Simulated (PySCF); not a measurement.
# C₈H₇NSe: NMR shieldings

Wanted: NMR shieldings for C₈H₇NSe (`Cc1ccc([Se]C#N)cc1`).

Computed with PySCF 2.14.0 and routines of our own; the level stands in each step. Atoms count from 0.

## 1. The starting structure

17 atoms, charge 0, multiplicity 1; geometry from: GFN2-xTB.

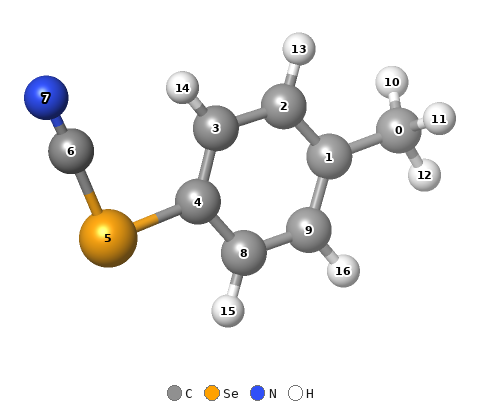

The starting geometry (carbon grey, selenium orange, nitrogen blue, hydrogen white).

## 2. Relaxing the molecule at PBE0-D3(BJ)/def2-SVP

The job: settings as JSON, then the geometry in Å.

```
{"job": {"xc": "PBE0", "basis": "def2-SVP", "d3": "d3bj", "grid": 1, "maxiter": 30, "shake": 0.01, "kind": "geom"}, "charge": 0, "multiplicity": 1}
C     -2.717840    -0.615210    -0.021700
C     -1.314150    -0.153520    -0.085780
C     -0.322140    -0.965850     0.416180
C      1.056280    -0.570540     0.389970
C      1.348410     0.649990    -0.166490
Se     3.168560     1.304360    -0.250970
C      4.009090    -0.133080     0.499800
N      4.570030    -1.013550     0.964510
C      0.362240     1.491330    -0.647910
C     -0.959110     1.076940    -0.618960
H     -2.841960    -1.626690    -0.342710
H     -3.100860    -0.526300     1.004960
H     -3.394350     0.047350    -0.663560
H     -0.573880    -1.919260     0.860250
H      1.786480    -1.230880     0.791360
H      0.627160     2.458160    -1.087400
H     -1.720480     1.738590    -1.031380
```

On the command line:

```bash
> OMP_NUM_THREADS=1 python heavy_run.py task.json out
```

One launch serves the whole session: the jobs run in the order shown.

Log:

```text
step   0  E = -2764.08273478  max force = 0.055019
step   1  E = -2764.08915641  max force = 0.007684
step   2  E = -2764.08942540  max force = 0.003282
step   3  E = -2764.08958968  max force = 0.001441
step   4  E = -2764.08961732  max force = 0.001587
step   5  E = -2764.08961167  max force = 0.001358
step   6  E = -2764.08963717  max force = 0.000462
step   7  E = -2764.08964031  max force = 0.000340
optimisation converged
```

Wall time 3.2 min (1 thread of Arm Neoverse V1, shared host); peak memory 0.95 GiB.

Step by step:

```csv
step,energy from step 0 (eV),largest force component (eV/Å)
0,0.0000,2.8292
1,-0.1747,0.3951
2,-0.1821,0.1688
3,-0.1865,0.0741
4,-0.1873,0.0816
5,-0.1871,0.0698
6,-0.1878,0.0238
7,-0.1879,0.0175
```

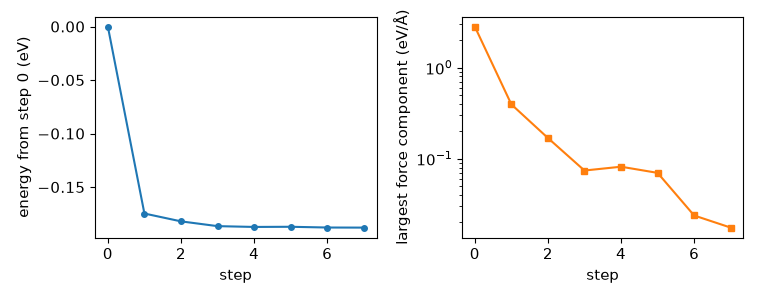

Energy and largest force along the relaxation.

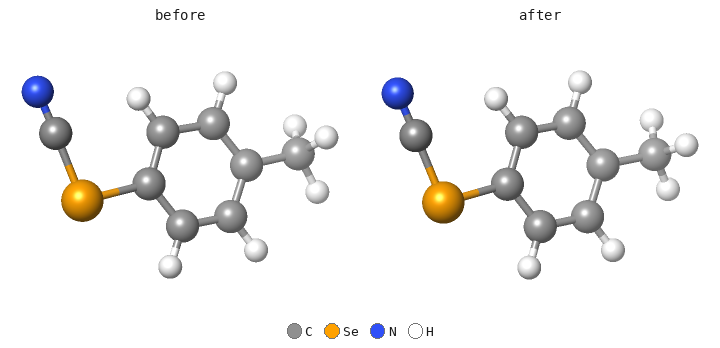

Before and after, at one scale.

Close pairs (by a distance rule), those that changed most:

```csv
bond,before (Å),after (Å),change (Å)
C0–H12,1.144,1.100,-0.044
C2–C3,1.434,1.392,-0.042
C0–H10,1.068,1.099,+0.031
C3–H14,1.063,1.092,+0.029
C1–C2,1.377,1.400,+0.023
C0–C1,1.479,1.500,+0.021
C3–C4,1.373,1.394,+0.021
C6–N7,1.143,1.162,+0.020
```

The next job starts from the end point, and lists it.

```csv
at the end point,value
point group (found at 0.08 Å tolerance),C1
"rotational constants (GHz, main isotopes)","2.470, 0.519, 0.430"
dipole moment (D),4.45
```

## 3. NMR shieldings: PBE/pcJ-1 Se:dyall-v2z (PBE), spin–orbit

The job: settings as JSON, then the geometry in Å.

```
{"job": {"kind": "hnmr", "xc": "PBE", "basis": {"default": "pcJ-1", "Se": "dyall-v2z"}, "rel": "so"}, "charge": 0, "multiplicity": 1}
C     -2.734691    -0.666765    -0.123564
C     -1.308640    -0.200725    -0.134509
C     -0.285495    -0.988975     0.404626
C      1.037544    -0.556443     0.430794
C      1.355004     0.693869    -0.096307
Se     3.132155     1.418573    -0.123886
C      4.003613     0.011351     0.646634
N      4.580202    -0.870649     1.137152
C      0.357128     1.499903    -0.646242
C     -0.959195     1.047792    -0.660552
H     -2.803510    -1.756109    -0.255747
H     -3.219424    -0.423325     0.836620
H     -3.323230    -0.186058    -0.918200
H     -0.524914    -1.972990     0.816796
H      1.812664    -1.196218     0.857677
H      0.596232     2.479658    -1.069277
H     -1.733227     1.684947    -1.096506
```

Method: PBE/pcJ-1 Se:dyall-v2z GIAO NMR shielding, X2C with spin-orbit coupling, screened-nuclear two-electron part, Gaussian nuclei, gas phase.

Log:

```text
spin-free SCF
coarse grid: 71200 points
cycle   1  E = -2792.9749897393  dE =  1.166e+00  |g| = 7.309e-01  |ddm| = 4.322e+00
cycle   2  E = -2792.4370749356  dE =  5.379e-01  |g| = 1.633e+00  |ddm| = 1.939e+00
cycle   3  E = -2793.0193524547  dE = -5.823e-01  |g| = 5.637e-01  |ddm| = 1.623e+00
cycle   4  E = -2793.0892783713  dE = -6.993e-02  |g| = 1.269e-01  |ddm| = 4.394e-01
cycle   5  E = -2793.0923294984  dE = -3.051e-03  |g| = 5.950e-02  |ddm| = 1.797e-01
cycle   6  E = -2793.0930522819  dE = -7.228e-04  |g| = 1.519e-02  |ddm| = 6.090e-02
cycle   7  E = -2793.0930946460  dE = -4.236e-05  |g| = 8.137e-03  |ddm| = 2.191e-02
cycle   8  E = -2793.0931126225  dE = -1.798e-05  |g| = 1.801e-03  |ddm| = 9.323e-03
cycle   9  E = -2793.0931134445  dE = -8.220e-07  |g| = 8.260e-04  |ddm| = 2.549e-03
final grid: 151336 points
cycle  10  E = -2793.0933263028  dE =  2.979e-07  |g| = 1.934e-03  |ddm| = 3.753e-03
cycle  11  E = -2793.0933234958  dE =  2.807e-06  |g| = 3.683e-03  |ddm| = 4.572e-03
cycle  12  E = -2793.0933267598  dE = -3.264e-06  |g| = 9.073e-04  |ddm| = 3.674e-03
cycle  13  E = -2793.0933268345  dE = -7.468e-08  |g| = 7.609e-04  |ddm| = 1.219e-03
cycle  14  E = -2793.0933269552  dE = -1.207e-07  |g| = 2.659e-04  |ddm| = 5.803e-04
cycle  15  E = -2793.0933269703  dE = -1.514e-08  |g| = 5.570e-05  |ddm| = 2.227e-04
cycle  16  E = -2793.0933269710  dE = -6.694e-10  |g| = 5.247e-06  |ddm| = 4.672e-05
converged SCF energy = -2793.0933269710
two-component SCF
cycle   1  E = -2793.0379064569  dE = -2.793e+03  |FDS-SDF| = 1.947e+01
cycle   2  E = -2793.1578728290  dE = -1.200e-01  |FDS-SDF| = 6.781e-03
cycle   3  E = -2793.1578725063  dE =  3.227e-07  |FDS-SDF| = 2.908e-03
cycle   4  E = -2793.1578711327  dE =  1.374e-06  |FDS-SDF| = 3.364e-03
cycle   5  E = -2793.1578724379  dE = -1.305e-06  |FDS-SDF| = 1.774e-03
cycle   6  E = -2793.1578730854  dE = -6.475e-07  |FDS-SDF| = 1.252e-04
cycle   7  E = -2793.1578730887  dE = -3.289e-09  |FDS-SDF| = 5.099e-05
converged, E = -2793.1578730887

Field gradients (au) and densities at the nuclei (bohr^-3)
atom        Vxx        Vyy        Vzz        centre      nuclear mean
  0 C     -0.0242    -0.0407     0.0649        126.015        126.013
  1 C     -0.0907    -0.1771     0.2677        126.154        126.151
  2 C     -0.1000    -0.1509     0.2509        126.178        126.175
  3 C     -0.0854    -0.1497     0.2351        126.164        126.162
  4 C      0.0772     0.1963    -0.2735        126.205        126.203
  5 Se     0.9656     5.4554    -6.4210      36634.804      36586.413
  6 C      0.0909     0.0963    -0.1872        126.496        126.494
  7 N      0.2142     0.6280    -0.8422        205.846        205.841
  8 C     -0.0759    -0.1279     0.2038        126.154        126.152
  9 C     -0.0933    -0.1486     0.2419        126.176        126.173
 10 H     -0.1362    -0.1483     0.2844          0.479          0.479
 11 H     -0.1364    -0.1438     0.2803          0.476          0.476
 12 H     -0.1357    -0.1487     0.2844          0.480          0.480
 13 H     -0.1350    -0.1588     0.2938          0.480          0.480
 14 H     -0.1301    -0.1587     0.2889          0.477          0.477
 15 H     -0.1306    -0.1627     0.2932          0.480          0.480
 16 H     -0.1349    -0.1597     0.2945          0.481          0.481
without picture change
  5 Se                          -6.6252                     58410.522

Core orbital energies (eV)
atom   shell        mean    spread
  5 Se 1s       -12490.707   0.000
  5 Se 2s        -1605.721   0.000
  5 Se 3s         -213.590   0.000
  5 Se 4s          -20.517   0.000
  5 Se 2p1/2     -1440.227   0.000
  5 Se 2p3/2     -1398.913   0.077
  5 Se 3p1/2      -157.082   0.000
  5 Se 3p3/2      -151.232   0.261
  5 Se 3d3/2       -53.929   0.287
  5 Se 3d5/2       -53.054   0.372

vertical triplet (scalar unrestricted SCF): 3.731 eV

Shielding tensors (ppm)
atom      isotropic    diamagn.    paramagn.     s11        s22        s33       span
  0 C       157.90      244.20      -86.29     136.24     151.10     186.37      50.14
  1 C        38.62      255.47     -216.85     -59.26       4.56     170.55     229.81
  2 C        43.43      252.94     -209.51     -58.38      37.04     151.63     210.01
  3 C        48.51      253.98     -205.47     -54.32      40.68     159.18     213.49
  4 C        52.21      257.21     -205.01     -39.61      66.63     129.60     169.22
  5 Se     1666.40     2873.62    -1207.22    1191.90    1596.15    2211.15    1019.25
  6 C        81.60      261.18     -179.58     -27.71     -11.47     283.98     311.69
  7 N      -103.71      338.84     -442.55    -302.09    -241.80     232.76     534.85
  8 C        52.43      252.01     -199.58     -53.86      50.01     161.15     215.01
  9 C        45.67      252.00     -206.32     -55.01      40.52     151.51     206.52
 10 H        29.04       28.74        0.31      24.26      28.45      34.41      10.15
 11 H        28.71       27.90        0.82      25.38      26.01      34.75       9.37
 12 H        29.19       28.79        0.41      24.40      28.64      34.55      10.15
 13 H        23.97       33.01       -9.04      20.22      23.49      28.20       7.98
 14 H        23.56       35.66      -12.10      18.21      22.56      29.91      11.70
 15 H        24.31       30.66       -6.35      19.70      23.37      29.85      10.15
 16 H        24.13       31.63       -7.51      20.47      24.07      27.84       7.37
```

Wall time 4.6 min (1 thread of Arm Neoverse V1, shared host); peak memory 2.1 GiB.

Key values:

```csv
quantity,value
energy from spin-orbit coupling,-0.0645 Eh
```

Orbitals, density, ELF and potential are computed afterwards from the orbital file.

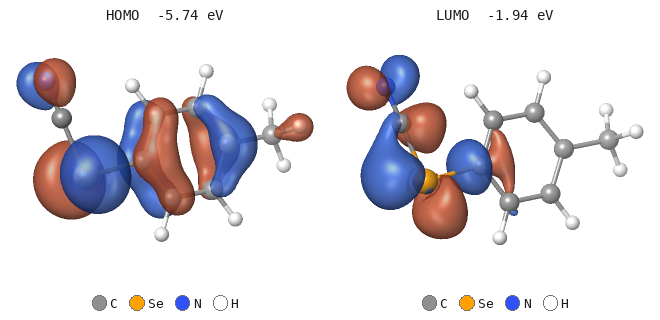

Frontier orbitals at PBE/dyall-v2z+pcJ-1; each surface holds 70 % of the orbital's density, blue and red mark the sign.

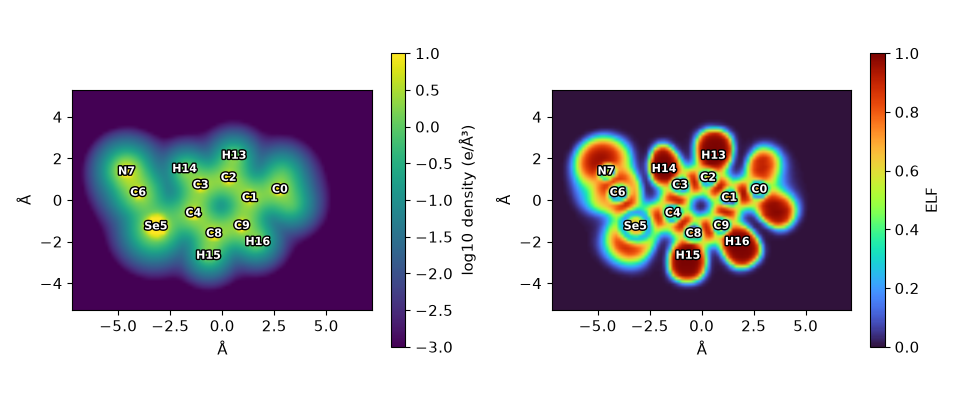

Density (left) and ELF (right) in a plane through or near 14 of the atoms.

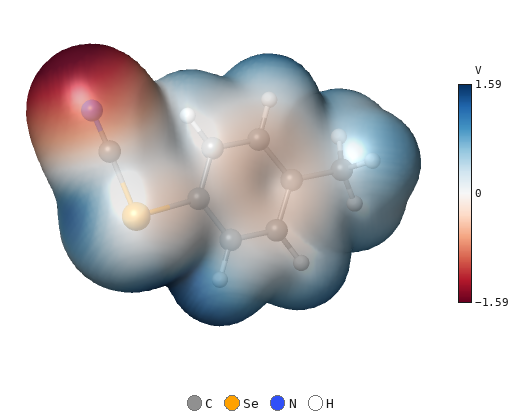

Electrostatic potential on the surface of density 0.002 e/bohr³; red is low, blue high. It runs from -1.59 V near N7 to 1.42 V near H15.

## 4. NMR shieldings: KT2/pcJ-1 Se:dyall-v2z (KT2), spin–orbit

Settings changed since step 3:

```diff
@@ -1,2 +1,2 @@
-{"job": {"kind": "hnmr", "xc": "PBE", "basis": {"default": "pcJ-1", "Se": "dyall-v2z"}, "rel": "so"}, "charge": 0, "multiplicity": 1}
+{"job": {"kind": "hnmr", "xc": "KT2", "basis": {"default": "pcJ-1", "Se": "dyall-v2z"}, "rel": "so"}, "charge": 0, "multiplicity": 1}
 C     -2.734691    -0.666765    -0.123564
```

Level: KT2/pcJ-1 Se:dyall-v2z GIAO NMR shielding, X2C with spin-orbit coupling, screened-nuclear two-electron part, Gaussian nuclei, gas phase.

Log:

```text
spin-free SCF
coarse grid: 71200 points
cycle   1  E = -2810.0557269600  dE =  1.195e+00  |g| = 1.227e+00  |ddm| = 4.357e+00
cycle   2  E = -2809.5556049488  dE =  5.001e-01  |g| = 1.566e+00  |ddm| = 1.907e+00
cycle   3  E = -2809.8520689964  dE = -2.965e-01  |g| = 1.167e+00  |ddm| = 2.088e+00
cycle   4  E = -2810.1551182540  dE = -3.030e-01  |g| = 2.870e-01  |ddm| = 8.731e-01
cycle   5  E = -2810.1695968975  dE = -1.448e-02  |g| = 1.268e-01  |ddm| = 3.617e-01
cycle   6  E = -2810.1733831063  dE = -3.786e-03  |g| = 3.845e-02  |ddm| = 1.515e-01
cycle   7  E = -2810.1734820242  dE = -9.892e-05  |g| = 2.251e-02  |ddm| = 4.501e-02
cycle   8  E = -2810.1736201236  dE = -1.381e-04  |g| = 3.951e-03  |ddm| = 2.381e-02
cycle   9  E = -2810.1736233630  dE = -3.239e-06  |g| = 1.853e-03  |ddm| = 4.141e-03
final grid: 151336 points
cycle  10  E = -2810.1737061668  dE =  3.264e-06  |g| = 2.094e-02  |ddm| = 5.361e-03
cycle  11  E = -2810.1736671583  dE =  3.901e-05  |g| = 1.378e-02  |ddm| = 1.293e-02
cycle  12  E = -2810.1735635238  dE =  1.036e-04  |g| = 2.545e-02  |ddm| = 2.583e-02
cycle  13  E = -2810.1737064265  dE = -1.429e-04  |g| = 4.320e-03  |ddm| = 1.689e-02
cycle  14  E = -2810.1737111967  dE = -4.770e-06  |g| = 7.006e-04  |ddm| = 4.054e-03
cycle  15  E = -2810.1737113321  dE = -1.354e-07  |g| = 8.518e-05  |ddm| = 6.920e-04
cycle  16  E = -2810.1737113336  dE = -1.562e-09  |g| = 1.136e-05  |ddm| = 8.068e-05
converged SCF energy = -2810.1737113336
two-component SCF
cycle   1  E = -2810.1180374040  dE = -2.810e+03  |FDS-SDF| = 1.953e+01
cycle   2  E = -2810.2382702258  dE = -1.202e-01  |FDS-SDF| = 6.918e-03
cycle   3  E = -2810.2382699537  dE =  2.721e-07  |FDS-SDF| = 2.694e-03
cycle   4  E = -2810.2382686681  dE =  1.286e-06  |FDS-SDF| = 3.163e-03
cycle   5  E = -2810.2382699152  dE = -1.247e-06  |FDS-SDF| = 1.599e-03
cycle   6  E = -2810.2382704687  dE = -5.535e-07  |FDS-SDF| = 1.169e-04
cycle   7  E = -2810.2382704714  dE = -2.715e-09  |FDS-SDF| = 5.106e-05
converged, E = -2810.2382704714

Field gradients (au) and densities at the nuclei (bohr^-3)
atom        Vxx        Vyy        Vzz        centre      nuclear mean
  0 C     -0.0277    -0.0394     0.0671        131.101        131.099
  1 C     -0.0954    -0.1767     0.2721        131.242        131.239
  2 C     -0.1015    -0.1534     0.2549        131.262        131.260
  3 C     -0.0860    -0.1518     0.2379        131.248        131.246
  4 C      0.0819     0.1967    -0.2786        131.302        131.300
  5 Se     0.9443     5.3676    -6.3118      37138.774      37086.343
  6 C      0.0924     0.1055    -0.1979        131.582        131.579
  7 N      0.2058     0.6594    -0.8652        212.792        212.787
  8 C     -0.0777    -0.1290     0.2067        131.238        131.236
  9 C     -0.0945    -0.1513     0.2458        131.260        131.257
 10 H     -0.1352    -0.1472     0.2824          0.498          0.498
 11 H     -0.1352    -0.1427     0.2779          0.495          0.495
 12 H     -0.1348    -0.1477     0.2825          0.498          0.498
 13 H     -0.1338    -0.1580     0.2918          0.498          0.498
 14 H     -0.1290    -0.1578     0.2868          0.493          0.493
 15 H     -0.1292    -0.1619     0.2911          0.498          0.498
 16 H     -0.1336    -0.1589     0.2926          0.499          0.499
without picture change
  5 Se                          -6.5134                     59321.382

Core orbital energies (eV)
atom   shell        mean    spread
  5 Se 1s       -12536.502   0.000
  5 Se 2s        -1614.884   0.000
  5 Se 3s         -216.676   0.000
  5 Se 4s          -20.297   0.000
  5 Se 2p1/2     -1447.161   0.000
  5 Se 2p3/2     -1405.677   0.070
  5 Se 3p1/2      -159.309   0.000
  5 Se 3p3/2      -153.443   0.255
  5 Se 3d3/2       -55.236   0.278
  5 Se 3d5/2       -54.352   0.360

Shielding tensors (ppm)
atom      isotropic    diamagn.    paramagn.     s11        s22        s33       span
  0 C       164.91      248.04      -83.13     143.64     158.30     192.79      49.15
  1 C        53.88      260.53     -206.64     -37.31      23.29     175.68     212.99
  2 C        58.46      257.96     -199.50     -37.72      55.86     157.25     194.98
  3 C        63.09      258.68     -195.60     -34.24      58.78     164.72     198.97
  4 C        67.95      261.76     -193.81     -20.36      86.42     137.79     158.15
  5 Se     1724.85     2880.35    -1155.50    1248.50    1668.56    2257.50    1009.00
  6 C        98.21      264.74     -166.53      -3.77      11.07     287.34     291.11
  7 N       -83.35      341.32     -424.67    -269.62    -217.15     236.71     506.34
  8 C        66.68      257.01     -190.32     -33.97      67.68     166.34     200.32
  9 C        60.62      257.17     -196.54     -34.48      59.04     157.31     191.79
 10 H        29.10       28.80        0.30      24.26      28.42      34.63      10.37
 11 H        28.74       28.01        0.73      25.24      26.00      34.97       9.73
 12 H        29.26       28.81        0.45      24.41      28.61      34.78      10.37
 13 H        24.15       32.91       -8.75      20.23      24.28      27.95       7.71
 14 H        23.74       35.52      -11.78      18.13      23.26      29.82      11.69
 15 H        24.48       30.56       -6.08      19.71      24.11      29.63       9.93
 16 H        24.31       31.51       -7.20      20.50      24.87      27.58       7.08
```

It took 3.4 min on 1 thread of Arm Neoverse V1, shared host; peak memory 2.1 GiB.

In short:

```csv
quantity,value
energy from spin-orbit coupling,-0.0646 Eh
```

## 5. NMR shieldings: B3LYP/pcJ-1 Se:dyall-v2z (B3LYP), spin–orbit

Settings changed since step 4:

```diff
@@ -1,2 +1,2 @@
-{"job": {"kind": "hnmr", "xc": "KT2", "basis": {"default": "pcJ-1", "Se": "dyall-v2z"}, "rel": "so"}, "charge": 0, "multiplicity": 1}
+{"job": {"kind": "hnmr", "xc": "B3LYP", "basis": {"default": "pcJ-1", "Se": "dyall-v2z"}, "rel": "so"}, "charge": 0, "multiplicity": 1}
 C     -2.734691    -0.666765    -0.123564
```

Method: B3LYP/pcJ-1 Se:dyall-v2z GIAO NMR shielding, X2C with spin-orbit coupling, screened-nuclear two-electron part, Gaussian nuclei, gas phase.

Log:

```text
spin-free SCF
coarse grid: 71200 points
cycle   1  E = -2793.8307549306  dE =  1.399e+00  |g| = 6.078e-01  |ddm| = 4.273e+00
cycle   2  E = -2793.5492687681  dE =  2.815e-01  |g| = 1.257e+00  |ddm| = 1.401e+00
cycle   3  E = -2793.9033535267  dE = -3.541e-01  |g| = 2.528e-01  |ddm| = 1.023e+00
cycle   4  E = -2793.9168594290  dE = -1.351e-02  |g| = 7.032e-02  |ddm| = 2.109e-01
cycle   5  E = -2793.9178764162  dE = -1.017e-03  |g| = 2.268e-02  |ddm| = 7.389e-02
cycle   6  E = -2793.9179509968  dE = -7.458e-05  |g| = 4.455e-03  |ddm| = 1.847e-02
cycle   7  E = -2793.9179541592  dE = -3.162e-06  |g| = 2.471e-03  |ddm| = 6.324e-03
final grid: 151336 points
cycle   8  E = -2793.9180224453  dE =  4.775e-06  |g| = 4.831e-03  |ddm| = 7.208e-03
cycle   9  E = -2793.9180016890  dE =  2.076e-05  |g| = 9.801e-03  |ddm| = 1.365e-02
cycle  10  E = -2793.9180288909  dE = -2.720e-05  |g| = 4.857e-04  |ddm| = 9.271e-03
cycle  11  E = -2793.9180289262  dE = -3.526e-08  |g| = 9.426e-05  |ddm| = 3.948e-04
cycle  12  E = -2793.9180289282  dE = -1.987e-09  |g| = 2.486e-05  |ddm| = 8.794e-05
converged SCF energy = -2793.9180289282
two-component SCF
cycle   1  E = -2793.8626373381  dE = -2.794e+03  |FDS-SDF| = 1.946e+01
cycle   2  E = -2793.9824552755  dE = -1.198e-01  |FDS-SDF| = 7.070e-02
cycle   3  E = -2793.9825412198  dE = -8.594e-05  |FDS-SDF| = 3.079e-03
cycle   4  E = -2793.9825471734  dE = -5.954e-06  |FDS-SDF| = 2.132e-03
cycle   5  E = -2793.9825478995  dE = -7.261e-07  |FDS-SDF| = 9.602e-04
cycle   6  E = -2793.9825482120  dE = -3.125e-07  |FDS-SDF| = 8.843e-04
cycle   7  E = -2793.9825484053  dE = -1.933e-07  |FDS-SDF| = 1.006e-04
cycle   8  E = -2793.9825484129  dE = -7.630e-09  |FDS-SDF| = 4.551e-05
converged, E = -2793.9825484129

Field gradients (au) and densities at the nuclei (bohr^-3)
atom        Vxx        Vyy        Vzz        centre      nuclear mean
  0 C     -0.0242    -0.0385     0.0627        125.850        125.848
  1 C     -0.1107    -0.1935     0.3043        126.003        126.001
  2 C     -0.1088    -0.1717     0.2805        126.020        126.018
  3 C     -0.1014    -0.1664     0.2678        126.007        126.005
  4 C      0.1012     0.1946    -0.2958        126.049        126.046
  5 Se     0.9879     5.8613    -6.8492      36607.480      36559.079
  6 C      0.1041     0.1394    -0.2435        126.338        126.335
  7 N      0.2519     0.6781    -0.9300        205.577        205.571
  8 C     -0.0857    -0.1485     0.2342        125.997        125.995
  9 C     -0.1023    -0.1693     0.2715        126.019        126.016
 10 H     -0.1346    -0.1473     0.2819          0.487          0.487
 11 H     -0.1349    -0.1428     0.2777          0.483          0.483
 12 H     -0.1342    -0.1478     0.2820          0.487          0.487
 13 H     -0.1330    -0.1581     0.2911          0.487          0.487
 14 H     -0.1275    -0.1578     0.2853          0.483          0.483
 15 H     -0.1284    -0.1620     0.2904          0.486          0.486
 16 H     -0.1329    -0.1590     0.2918          0.488          0.488
without picture change
  5 Se                          -7.0682                     58361.210

Core orbital energies (eV)
atom   shell        mean    spread
  5 Se 1s       -12541.083   0.000
  5 Se 2s        -1624.352   0.000
  5 Se 3s         -221.206   0.000
  5 Se 4s          -21.608   0.000
  5 Se 2p1/2     -1456.236   0.000
  5 Se 2p3/2     -1414.656   0.070
  5 Se 3p1/2      -163.436   0.000
  5 Se 3p3/2      -157.481   0.251
  5 Se 3d3/2       -57.840   0.294
  5 Se 3d5/2       -56.940   0.382

Shielding tensors (ppm)
atom      isotropic    diamagn.    paramagn.     s11        s22        s33       span
  0 C       158.29      242.76      -84.47     136.86     152.24     185.78      48.92
  1 C        35.24      255.81     -220.57     -67.81       2.10     171.42     239.24
  2 C        41.32      253.81     -212.49     -65.68      36.02     153.62     219.30
  3 C        45.91      254.84     -208.93     -62.03      39.07     160.70     222.73
  4 C        50.43      256.89     -206.46     -48.89      66.10     134.08     182.98
  5 Se     1674.79     2873.58    -1198.79    1159.99    1622.81    2241.58    1081.59
  6 C        78.84      261.08     -182.24     -36.34     -17.95     290.80     327.14
  7 N      -108.03      339.02     -447.06    -310.60    -251.27     237.77     548.37
  8 C        49.62      252.94     -203.31     -61.72      48.39     162.19     223.91
  9 C        43.39      252.92     -209.52     -62.55      39.42     153.32     215.87
 10 H        29.19       28.74        0.45      24.30      28.65      34.63      10.33
 11 H        28.88       27.89        1.00      25.53      26.18      34.95       9.43
 12 H        29.35       28.78        0.57      24.43      28.83      34.78      10.35
 13 H        24.13       33.18       -9.05      20.24      23.70      28.45       8.22
 14 H        23.70       35.85      -12.15      18.19      22.74      30.18      12.00
 15 H        24.48       30.82       -6.34      19.74      23.57      30.14      10.40
 16 H        24.29       31.75       -7.47      20.48      24.28      28.09       7.61
```

It took 11 min on 1 thread of Arm Neoverse V1, shared host; peak memory 2.6 GiB.

In short:

```csv
quantity,value
energy from spin-orbit coupling,-0.0645 Eh
```

[end of part 1 of 2]
